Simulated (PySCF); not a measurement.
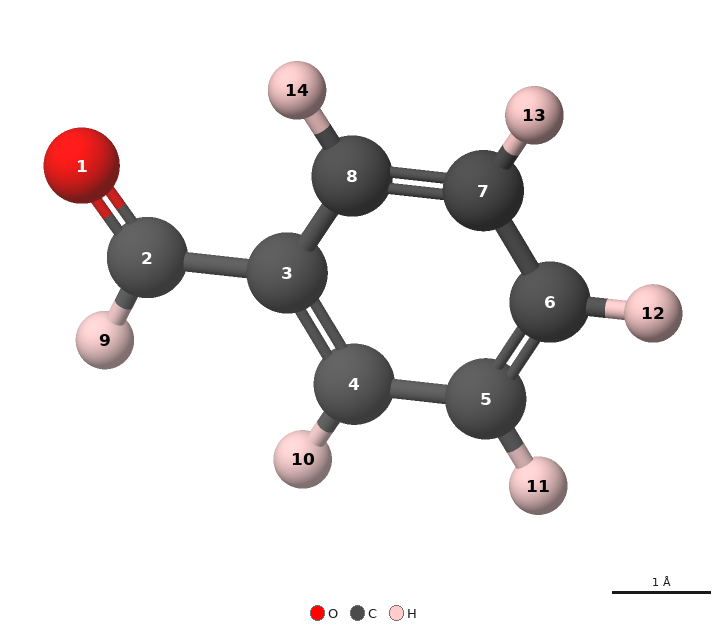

The computed structure is the end point of a PBE0-D3(BJ)/def2-SVP optimisation. No frequency run is at hand to confirm it as a minimum.

Which atoms are bonded, and how long are the bonds?

```tsv
bond	length (Å)	order
O1–C2	1.205	double
C2–C3	1.479	single
C2–H9	1.121	single
C3–C4	1.398	aromatic
C3–C8	1.401	aromatic
C4–C5	1.393	aromatic
C4–H10	1.094	single
C5–C6	1.395	aromatic
C5–H11	1.092	single
C6–C7	1.398	aromatic
C6–H12	1.093	single
C7–C8	1.389	aromatic
C7–H13	1.092	single
C8–H14	1.092	single
```

Run time: the PBE0-D3(BJ)/def2-SVP geometry optimisation behind this (14 atoms in its input) took 29 s (wall time) on one thread (processor not recorded).
